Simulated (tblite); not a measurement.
C$_{4}$H$_{9}$ClOSi$_{2}$: geometry relaxation

System: C$_{4}$H$_{9}$ClOSi$_{2}$.
Method: GFN2-xTB geometry optimisation, gas phase (tblite 0.8.0).

It belongs to a series of runs on one base structure; here: CH2 inserted into a O-Si bond.

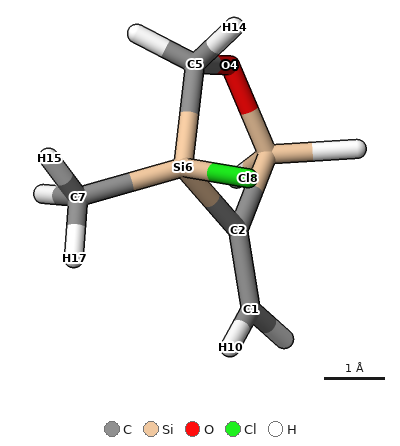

The input geometry (stick view, seen at a tilt; atoms are numbered from 1 in the order of the input). Bond lengths as drawn: Cl–Si 2.04 Å, C–C 1.33 Å, C–H 1.08 to 1.11 Å, C–O 1.44 Å, C–Si 1.84 to 1.89 Å, H–Si 1.48 to 1.49 Å and O–Si 1.67 Å.

Input
```
{"job": {"kind": "relax", "xc": "GFN2-xTB", "basis": "xTB"}, "charge": 0, "multiplicity": 1}
C     -1.722400    -1.111800    -1.201800
C     -1.005200    -0.195300    -0.554100
Si    -1.563900     1.311200     0.391800
O     -0.235100     2.038900     1.098000
C      1.025100     1.493400     0.667500
Si     0.841000    -0.111800    -0.318800
C      1.569200    -1.581900     0.506600
Cl     1.571300     0.098700    -2.216300
H     -2.809900    -1.043500    -1.258000
H     -1.277600    -1.952100    -1.711200
H     -2.535400     0.907300     1.439100
H     -2.203100     2.268700    -0.549300
H      1.642500     1.330200     1.556800
H      1.523400     2.261600     0.049300
H      2.648800    -1.475900     0.629800
H      1.140200    -1.730000     1.520400
H      1.384100    -2.495700    -0.059600
```

The first line tells a small driver script what to run in tblite; the rest is the geometry in Å.

Run on 1 CPU thread, shared host.

Run as:
```bash
OMP_NUM_THREADS=1 python <driver script> task.json out
```

Log
```
step      E/eV     max force
  0    -687.19341    1.835
  1    -687.32952    1.164
  2    -687.38474    0.550
  3    -687.41554    0.510
  4    -687.44510    0.461
  5    -687.46594    0.312
  6    -687.47505    0.288
  7    -687.48191    0.203
  8    -687.48696    0.199
  9    -687.49237    0.205
 10    -687.49747    0.214
 11    -687.50158    0.160
 12    -687.50419    0.132
 13    -687.50579    0.089
 14    -687.50692    0.093
 15    -687.50787    0.086
 16    -687.50877    0.087
 17    -687.50963    0.080
 18    -687.51045    0.066
 19    -687.51126    0.081
 20    -687.51201    0.089
 21    -687.51252    0.062
 22    -687.51279    0.035
 23    -687.51295    0.028
 24    -687.51309    0.032
 25    -687.51324    0.034
 26    -687.51337    0.029
 27    -687.51347    0.026
 28    -687.51357    0.029
 29    -687.51366    0.027
 30    -687.51373    0.019
 31    -687.51378    0.013
 32    -687.51382    0.015
 33    -687.51386    0.016
 34    -687.51390    0.016
 35    -687.51393    0.011
 36    -687.51395    0.009
```

Trajectory as extended XYZ (Å, eV, eV/Å), 13 of the 37 frames kept, from step=0 to step=36
```
17
Properties=species:S:1:pos:R:3:forces:R:3 step=0 energy=-687.19341
C    -1.7224   -1.1118   -1.2018   -0.2540   0.4090   0.2240
C    -1.0052   -0.1953   -0.5541   -0.1640  -0.3840   0.0160
Si   -1.5639    1.3112    0.3918   -0.9910   1.3170   0.6960
O    -0.2351    2.0389    1.0980   -0.3060  -1.4540  -1.0770
C     1.0251    1.4934    0.6675    0.0080   0.7890   0.2540
Si    0.8410   -0.1118   -0.3188   -0.1810   0.3220  -1.3430
C     1.5692   -1.5819    0.5066    0.5010  -1.1950   1.2890
Cl    1.5713    0.0987   -2.2163    0.2280   0.0660   0.0490
H    -2.8099   -1.0435   -1.2580    0.3680  -0.0240  -0.0060
H    -1.2776   -1.9521   -1.7112    0.0410   0.0020   0.0110
H    -2.5354    0.9073    1.4391    0.4270   0.1630  -0.1370
H    -2.2031    2.2687   -0.5493    0.2740  -0.1780   0.2560
H     1.6425    1.3302    1.5568   -0.0700   0.2030   0.0260
H     1.5234    2.2616    0.0493   -0.0990  -0.1180   0.2910
H     2.6488   -1.4759    0.6298   -0.1220  -0.1150  -0.0170
H     1.1402   -1.7300    1.5204    0.2760   0.0420  -0.6230
H     1.3841   -2.4957   -0.0596    0.0640   0.1540   0.0930
17
Properties=species:S:1:pos:R:3:forces:R:3 step=3 energy=-687.41554
C    -1.7251   -1.0999   -1.1949   -0.1420  -0.0990  -0.0600
C    -1.0211   -0.1915   -0.5384    0.1090   0.3870   0.3000
Si   -1.6110    1.3532    0.4109   -0.1230  -0.3900  -0.2990
O    -0.2521    1.9705    1.0491    0.0280  -0.1050  -0.0020
C     1.0255    1.5060    0.6675    0.0740  -0.4200  -0.2800
Si    0.8446   -0.1142   -0.3657   -0.0230  -0.1640   0.1060
C     1.5850   -1.6091    0.5337   -0.0190   0.2160  -0.2460
Cl    1.5914    0.1044   -2.2239    0.2960   0.0730  -0.2440
H    -2.8013   -1.0439   -1.2583   -0.0220   0.0010   0.0030
H    -1.2785   -1.9459   -1.7072    0.0050   0.1470   0.0880
H    -2.5182    0.9165    1.4430   -0.1180   0.0490   0.3920
H    -2.1933    2.2695   -0.5416   -0.1180   0.3300  -0.1690
H     1.6362    1.3446    1.5616   -0.1590   0.1380   0.0380
H     1.5214    2.2678    0.0627   -0.0210   0.2040   0.0810
H     2.6543   -1.4855    0.6334    0.1650  -0.1380   0.0900
H     1.1467   -1.7340    1.5124   -0.0050  -0.0750   0.1440
H     1.3887   -2.4963   -0.0543    0.0730  -0.1530   0.0560
17
Properties=species:S:1:pos:R:3:forces:R:3 step=6 energy=-687.47505
C    -1.7280   -1.0879   -1.1854   -0.0920  -0.0410  -0.0140
C    -1.0287   -0.1777   -0.5209    0.1480  -0.1610  -0.1880
Si   -1.6465    1.3453    0.3976    0.0370   0.0190   0.0180
O    -0.2606    1.9245    1.0229   -0.0400   0.0850   0.0680
C     1.0311    1.4812    0.6439   -0.0950   0.1180   0.0220
Si    0.8486   -0.1303   -0.3848    0.0680   0.0030  -0.0690
C     1.5935   -1.6093    0.5292    0.0540  -0.1210   0.0370
Cl    1.6308    0.1137   -2.2476    0.1030  -0.0060   0.0540
H    -2.8031   -1.0431   -1.2578   -0.0610   0.0350   0.0350
H    -1.2766   -1.9281   -1.6962    0.0550   0.0610   0.0390
H    -2.5201    0.9287    1.4838   -0.0160   0.1280   0.1210
H    -2.2004    2.3023   -0.5527   -0.0770   0.0960   0.0180
H     1.6155    1.3627    1.5647   -0.1050  -0.0860  -0.0860
H     1.5157    2.2868    0.0780   -0.0860  -0.0460  -0.0110
H     2.6696   -1.5045    0.6435   -0.0440  -0.0580   0.0160
H     1.1524   -1.7418    1.5162    0.0700   0.0400  -0.1180
H     1.3998   -2.5106   -0.0443    0.0800  -0.0640   0.0570
17
Properties=species:S:1:pos:R:3:forces:R:3 step=9 energy=-687.49237
C    -1.7373   -1.0891   -1.1844    0.0720   0.0160  -0.0110
C    -1.0173   -0.1846   -0.5347   -0.1140   0.1450   0.0330
Si   -1.6531    1.3411    0.3926   -0.0480   0.0420   0.0090
O    -0.2700    1.9230    1.0244   -0.0740   0.0230  -0.0150
C     1.0182    1.4827    0.6372   -0.0910  -0.0090   0.0110
Si    0.8603   -0.1360   -0.3955    0.0130   0.0200   0.0100
C     1.6018   -1.6192    0.5254    0.0200   0.0080  -0.0660
Cl    1.6592    0.1160   -2.2489    0.1000  -0.0090   0.0440
H    -2.8128   -1.0382   -1.2524    0.0070   0.0080   0.0370
H    -1.2700   -1.9186   -1.6903   -0.0410  -0.1090  -0.0690
H    -2.5208    0.9515    1.5101    0.1060   0.1390  -0.1080
H    -2.2124    2.3228   -0.5509    0.0090  -0.1090   0.1530
H     1.5963    1.3562    1.5563    0.0010  -0.0820   0.0060
H     1.5030    2.2897    0.0791   -0.0500   0.0110  -0.0620
H     2.6735   -1.5182    0.6494    0.0890  -0.0130  -0.0030
H     1.1606   -1.7397    1.5077   -0.0350   0.0160   0.0480
H     1.4139   -2.5272   -0.0349    0.0340  -0.0960  -0.0170
17
Properties=species:S:1:pos:R:3:forces:R:3 step=12 energy=-687.50419
C    -1.7377   -1.0886   -1.1859    0.0310   0.0210  -0.0180
C    -1.0187   -0.1760   -0.5443   -0.0140   0.0230   0.0180
Si   -1.6618    1.3432    0.3901    0.0420  -0.0220  -0.0180
O    -0.2844    1.9259    1.0247    0.0570   0.0020  -0.0020
C     0.9988    1.4845    0.6336    0.0630  -0.0630  -0.0250
Si    0.8671   -0.1377   -0.4028   -0.1180  -0.0280   0.0510
C     1.6117   -1.6289    0.5180   -0.0020   0.0280   0.0010
Cl    1.6952    0.1164   -2.2428    0.0780  -0.0060   0.0420
H    -2.8166   -1.0341   -1.2432    0.0960  -0.0360   0.0100
H    -1.2716   -1.9226   -1.6931   -0.0990  -0.0020  -0.0080
H    -2.5103    0.9872    1.5194   -0.0330   0.0290   0.0150
H    -2.2232    2.3273   -0.5320   -0.0690   0.0100  -0.0110
H     1.5800    1.3405    1.5489   -0.0010   0.0070   0.0030
H     1.4847    2.2911    0.0731   -0.0440  -0.0130   0.0040
H     2.6852   -1.5306    0.6526    0.0010   0.0160  -0.0380
H     1.1645   -1.7353    1.5025   -0.0010  -0.0030  -0.0260
H     1.4301   -2.5501   -0.0287    0.0130   0.0380   0.0010
17
Properties=species:S:1:pos:R:3:forces:R:3 step=15 energy=-687.50787
C    -1.7344   -1.0864   -1.1882   -0.0310  -0.0120  -0.0010
C    -1.0211   -0.1718   -0.5454    0.0240  -0.0420  -0.0130
Si   -1.6608    1.3446    0.3894   -0.0160   0.0490   0.0280
O    -0.2830    1.9260    1.0239    0.0080  -0.0270  -0.0030
C     0.9987    1.4793    0.6311    0.0010   0.0070   0.0140
Si    0.8597   -0.1413   -0.4010    0.0660  -0.0110  -0.0330
C     1.6141   -1.6286    0.5158   -0.0050  -0.0020   0.0110
Cl    1.7135    0.1153   -2.2339    0.0370  -0.0140   0.0760
H    -2.8098   -1.0367   -1.2396   -0.0630  -0.0010  -0.0030
H    -1.2821   -1.9255   -1.6959    0.0070  -0.0070  -0.0140
H    -2.5104    1.0006    1.5219   -0.0280   0.0060   0.0140
H    -2.2338    2.3280   -0.5270   -0.0460   0.0060  -0.0210
H     1.5770    1.3365    1.5477    0.0340   0.0100   0.0020
H     1.4759    2.2897    0.0709    0.0250  -0.0230  -0.0130
H     2.6883   -1.5311    0.6486   -0.0230   0.0430  -0.0310
H     1.1652   -1.7346    1.4991    0.0130  -0.0130   0.0030
H     1.4357   -2.5520   -0.0276   -0.0040   0.0310  -0.0170
17
Properties=species:S:1:pos:R:3:forces:R:3 step=18 energy=-687.51045
C    -1.7369   -1.0865   -1.1900   -0.0290  -0.0090   0.0180
C    -1.0202   -0.1731   -0.5477   -0.0480   0.0240   0.0110
Si   -1.6625    1.3499    0.3908   -0.0290  -0.0490  -0.0310
O    -0.2809    1.9226    1.0237   -0.0340  -0.0070   0.0130
C     0.9995    1.4749    0.6304   -0.0030   0.0110   0.0080
Si    0.8611   -0.1454   -0.4024   -0.0130   0.0360   0.0320
C     1.6154   -1.6283    0.5150   -0.0050  -0.0010  -0.0070
Cl    1.7372    0.1126   -2.2165    0.0620  -0.0020  -0.0230
H    -2.8132   -1.0388   -1.2368   -0.0450   0.0180   0.0000
H    -1.2901   -1.9280   -1.6999    0.0210   0.0140  -0.0020
H    -2.5149    1.0137    1.5270    0.0110   0.0070  -0.0250
H    -2.2501    2.3300   -0.5259    0.0110  -0.0350   0.0160
H     1.5792    1.3348    1.5465    0.0330   0.0110  -0.0050
H     1.4725    2.2849    0.0671    0.0520  -0.0140  -0.0160
H     2.6886   -1.5250    0.6410    0.0190   0.0340   0.0030
H     1.1681   -1.7362    1.4973    0.0120  -0.0190   0.0410
H     1.4401   -2.5499   -0.0296   -0.0140  -0.0190  -0.0330
17
Properties=species:S:1:pos:R:3:forces:R:3 step=21 energy=-687.51252
C    -1.7437   -1.0876   -1.1891   -0.0130   0.0090   0.0030
C    -1.0251   -0.1732   -0.5491   -0.0060  -0.0060  -0.0140
Si   -1.6667    1.3492    0.3892    0.0280  -0.0270   0.0000
O    -0.2829    1.9181    1.0247    0.0030   0.0120  -0.0020
C     0.9998    1.4737    0.6314   -0.0080   0.0110  -0.0060
Si    0.8600   -0.1447   -0.4006   -0.0610  -0.0110   0.0010
C     1.6156   -1.6287    0.5145   -0.0030   0.0020   0.0010
Cl    1.7651    0.1097   -2.2035    0.0270  -0.0010  -0.0060
H    -2.8219   -1.0383   -1.2346    0.0240   0.0040   0.0030
H    -1.2944   -1.9271   -1.7031   -0.0170   0.0390   0.0230
H    -2.5179    1.0244    1.5279    0.0000  -0.0130  -0.0050
H    -2.2624    2.3268   -0.5238    0.0230  -0.0200  -0.0030
H     1.5859    1.3357    1.5449   -0.0160   0.0160  -0.0120
H     1.4770    2.2784    0.0621   -0.0020   0.0010   0.0100
H     2.6896   -1.5148    0.6345   -0.0170  -0.0060   0.0080
H     1.1733   -1.7407    1.5002    0.0320  -0.0210  -0.0140
H     1.4417   -2.5487   -0.0356    0.0060   0.0110   0.0100
17
Properties=species:S:1:pos:R:3:forces:R:3 step=24 energy=-687.51309
C    -1.7465   -1.0869   -1.1885   -0.0030   0.0090  -0.0030
C    -1.0270   -0.1732   -0.5501    0.0040   0.0090   0.0050
Si   -1.6655    1.3469    0.3893   -0.0040   0.0180   0.0180
O    -0.2832    1.9186    1.0248    0.0040   0.0130  -0.0050
C     0.9991    1.4742    0.6309   -0.0040  -0.0060  -0.0100
Si    0.8557   -0.1452   -0.4003    0.0290  -0.0020  -0.0140
C     1.6149   -1.6281    0.5142   -0.0010   0.0020  -0.0030
Cl    1.7727    0.1088   -2.2008    0.0000  -0.0060   0.0250
H    -2.8231   -1.0376   -1.2339   -0.0250   0.0060   0.0040
H    -1.2964   -1.9240   -1.7020   -0.0030  -0.0110  -0.0080
H    -2.5185    1.0243    1.5269    0.0000  -0.0180   0.0010
H    -2.2618    2.3233   -0.5238    0.0190  -0.0120  -0.0100
H     1.5861    1.3377    1.5436   -0.0150   0.0020   0.0000
H     1.4784    2.2774    0.0618   -0.0130   0.0110  -0.0030
H     2.6884   -1.5126    0.6338    0.0010   0.0010  -0.0040
H     1.1772   -1.7441    1.5006    0.0050  -0.0130   0.0070
H     1.4423   -2.5475   -0.0364    0.0060  -0.0030  -0.0010
17
Properties=species:S:1:pos:R:3:forces:R:3 step=27 energy=-687.51347
C    -1.7496   -1.0850   -1.1886    0.0010   0.0020   0.0000
C    -1.0279   -0.1722   -0.5508   -0.0030   0.0020   0.0080
Si   -1.6651    1.3473    0.3917   -0.0090  -0.0050  -0.0050
O    -0.2830    1.9208    1.0241   -0.0050   0.0050  -0.0040
C     0.9978    1.4739    0.6288    0.0050   0.0110   0.0040
Si    0.8553   -0.1462   -0.4016    0.0010   0.0080   0.0250
C     1.6148   -1.6279    0.5137    0.0090  -0.0130   0.0080
Cl    1.7820    0.1070   -2.1944    0.0080  -0.0030  -0.0070
H    -2.8270   -1.0360   -1.2322    0.0030   0.0090   0.0060
H    -1.2995   -1.9225   -1.7022   -0.0140  -0.0020  -0.0070
H    -2.5191    1.0231    1.5275   -0.0010  -0.0160   0.0090
H    -2.2598    2.3196   -0.5252    0.0060   0.0070  -0.0150
H     1.5837    1.3392    1.5422    0.0020  -0.0090   0.0040
H     1.4766    2.2779    0.0608   -0.0060   0.0060  -0.0130
H     2.6879   -1.5107    0.6323    0.0160   0.0050  -0.0080
H     1.1815   -1.7488    1.5012   -0.0130   0.0010   0.0070
H     1.4444   -2.5474   -0.0372    0.0020  -0.0100  -0.0100
17
Properties=species:S:1:pos:R:3:forces:R:3 step=30 energy=-687.51373
C    -1.7515   -1.0831   -1.1886    0.0010  -0.0020   0.0050
C    -1.0286   -0.1716   -0.5499    0.0090  -0.0150   0.0000
Si   -1.6660    1.3473    0.3931    0.0000  -0.0040  -0.0090
O    -0.2835    1.9233    1.0229   -0.0100  -0.0020   0.0000
C     0.9974    1.4755    0.6282   -0.0080   0.0090   0.0070
Si    0.8555   -0.1460   -0.3994   -0.0130  -0.0110   0.0050
C     1.6157   -1.6294    0.5144    0.0040   0.0000   0.0000
Cl    1.7878    0.1053   -2.1909   -0.0020  -0.0030   0.0040
H    -2.8293   -1.0335   -1.2304    0.0150   0.0110   0.0040
H    -1.3036   -1.9216   -1.7034   -0.0130   0.0110  -0.0010
H    -2.5195    1.0186    1.5287    0.0050  -0.0050  -0.0020
H    -2.2565    2.3177   -0.5289   -0.0040   0.0070  -0.0040
H     1.5823    1.3394    1.5420    0.0070   0.0070  -0.0010
H     1.4748    2.2794    0.0585    0.0030  -0.0030   0.0000
H     2.6894   -1.5090    0.6303   -0.0040  -0.0080   0.0020
H     1.1827   -1.7521    1.5025    0.0040   0.0010  -0.0140
H     1.4461   -2.5481   -0.0390    0.0060   0.0070   0.0050
17
Properties=species:S:1:pos:R:3:forces:R:3 step=33 energy=-687.51386
C    -1.7520   -1.0826   -1.1880    0.0000  -0.0010   0.0010
C    -1.0280   -0.1727   -0.5490   -0.0010   0.0030   0.0070
Si   -1.6666    1.3468    0.3924   -0.0010   0.0020  -0.0040
O    -0.2848    1.9243    1.0225    0.0000  -0.0030   0.0010
C     0.9964    1.4769    0.6285   -0.0020  -0.0100  -0.0030
Si    0.8548   -0.1467   -0.3977    0.0140   0.0060  -0.0040
C     1.6166   -1.6299    0.5145    0.0000   0.0050  -0.0060
Cl    1.7892    0.1042   -2.1890   -0.0070  -0.0030   0.0090
H    -2.8290   -1.0308   -1.2291   -0.0110   0.0110   0.0030
H    -1.3067   -1.9206   -1.7044    0.0010  -0.0080  -0.0080
H    -2.5189    1.0157    1.5287    0.0060   0.0010  -0.0100
H    -2.2554    2.3177   -0.5308   -0.0040  -0.0020   0.0050
H     1.5824    1.3405    1.5418   -0.0020   0.0140  -0.0020
H     1.4742    2.2799    0.0575   -0.0020  -0.0050   0.0040
H     2.6899   -1.5093    0.6298    0.0050  -0.0040   0.0060
H     1.1833   -1.7534    1.5019    0.0020  -0.0020   0.0030
H     1.4474   -2.5480   -0.0395    0.0030  -0.0030  -0.0030
17
Properties=species:S:1:pos:R:3:forces:R:3 step=36 energy=-687.51395
C    -1.7528   -1.0822   -1.1874   -0.0040   0.0020  -0.0050
C    -1.0275   -0.1736   -0.5478   -0.0010   0.0000  -0.0050
Si   -1.6671    1.3466    0.3913    0.0060   0.0000   0.0010
O    -0.2859    1.9246    1.0222    0.0060  -0.0020   0.0000
C     0.9953    1.4770    0.6285    0.0060   0.0000   0.0010
Si    0.8554   -0.1468   -0.3967   -0.0010  -0.0010   0.0050
C     1.6176   -1.6301    0.5141    0.0040  -0.0060   0.0050
Cl    1.7912    0.1027   -2.1859    0.0000   0.0010  -0.0090
H    -2.8300   -1.0270   -1.2274   -0.0020   0.0030   0.0000
H    -1.3097   -1.9203   -1.7062   -0.0020   0.0000   0.0020
H    -2.5179    1.0141    1.5278   -0.0040   0.0010  -0.0030
H    -2.2557    2.3175   -0.5318   -0.0060  -0.0020   0.0030
H     1.5822    1.3432    1.5414   -0.0040   0.0060   0.0060
H     1.4732    2.2794    0.0570   -0.0050   0.0010  -0.0030
H     2.6910   -1.5099    0.6300    0.0050   0.0000   0.0050
H     1.1845   -1.7549    1.5014    0.0010  -0.0010   0.0040
H     1.4492   -2.5481   -0.0402    0.0000  -0.0010  -0.0050
```

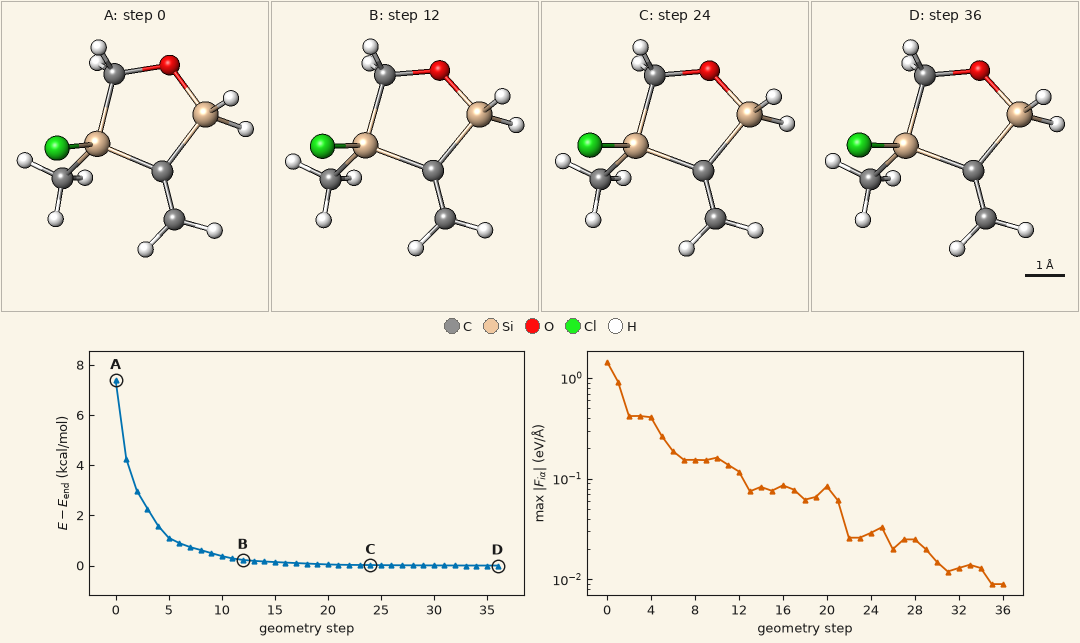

Frames of the relaxation (ball-and-stick view, seen at a tilt) above the curves, on which the letters mark them (steps are counted from 0).

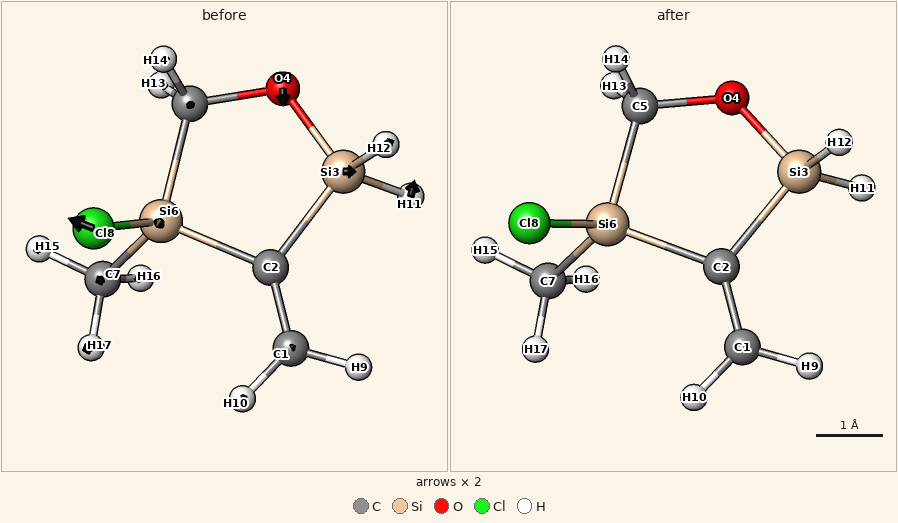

Before (left) and after (right) the relaxation, at one scale (ball-and-stick view, seen at a tilt). The black arrows give the displacements, magnified 2 times. After 36 geometry steps the energy has fallen by 7.39 kcal/mol. The largest force component goes from 1.5 to 0.009 eV/Å. The largest move after the best rigid fit is that of Cl8, 0.22 Å. By element the largest moves are Cl 0.22 Å, O 0.15 Å, H 0.14 Å, Si 0.11 Å, C 0.07 Å. Among the contacts that change: Si6–C7 1.837 → 1.900 Å, Si3–O4 1.672 → 1.625 Å, C2–Si3 1.865 → 1.898 Å, C5–Si6 1.893 → 1.925 Å. Among the angles that change: Si3–O4–C5 113.9° → 123.4°, C2–Si6–Cl8 104.0° → 112.9°, C2–Si3–O4 109.1° → 101.0°. (Atoms are counted from 1 in the order of the input.)

Key numbers

```json
{"quantity": "outcome", "value": "converged"}
{"quantity": "total energy", "value": "−687.5139 eV"}
{"quantity": "peak memory", "value": "0.18 GiB"}
```

The GFN2-xTB geometry optimisation behind this (17 atoms in its input) took 0.31 s on one thread of Arm Neoverse V2. The machine was shared, so the time is rough.
